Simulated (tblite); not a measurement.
# CH8NPSi2: relaxed scan

CH8NPSi2, computed with GFN2-xTB relaxed scan under a harmonic restraint, gas phase (tblite 0.8.0).

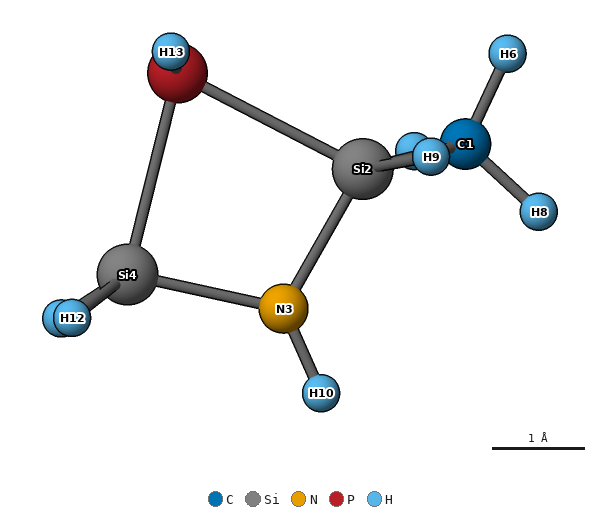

Figure 1. The input geometry (ball-and-stick view, seen at a tilt; atoms are numbered from 1 in the order of the input). Bond lengths as drawn: C–H 1.08 to 1.09 Å, C–Si 1.89 Å, H–N 1.01 Å, H–P 1.38 Å, H–Si 1.46 to 1.47 Å, N–Si 1.74 Å and P–Si 2.26 to 2.27 Å.

### Input file
```
{"job": {"xc": "GFN2-xTB", "basis": "xTB", "coordinate": [["t", [9, 1, 3, 2], 0.3333333333333333], ["t", [1, 3, 9, 2], 0.3333333333333333], ["t", [3, 9, 1, 2], 0.3333333333333333]], "kind": "drive"}, "charge": 0, "multiplicity": 1}
C     -2.119386    -0.123586     0.623061
Si    -0.618040     0.275986    -0.460116
N      0.611076    -0.962076    -0.423966
Si     2.079979    -0.211031     0.123090
P      0.904278     1.689436     0.453930
H     -2.821527     0.703026     0.624292
H     -1.828929    -0.318071     1.650946
H     -2.638439    -0.998854     0.246642
H     -1.008880     0.572927    -1.845814
H      0.502837    -1.922601    -0.706346
H      2.573973    -0.810598     1.361041
H      3.100910    -0.182758    -0.924282
H      1.257761     2.288688    -0.740207
```

The first line tells a small driver script what to run in tblite; the rest is the geometry in Å.

Launch command:
```bash
OMP_NUM_THREADS=1 python <driver script> task.json out
```

### The program's output
```
point  coordinate     E/eV
  0     -1.200     -412.09918
  1     -0.800     -412.09912
  2     -0.400     -412.09903
  3     -0.000     -412.09870
  4      0.300     -412.09851
  5      0.700     -412.09841
  6      1.100     -412.09832
  7      1.400     -412.09803
```

### Key numbers

```tsv
quantity	value
outcome	converged
hardware	1 CPU thread, shared host
peak memory	0.19 GiB
```

Time and hardware: the tblite run behind this (13 atoms in its input) took 0.37 s of wall time on one thread of Intel Xeon Platinum 8488C. The machine was shared with other jobs.
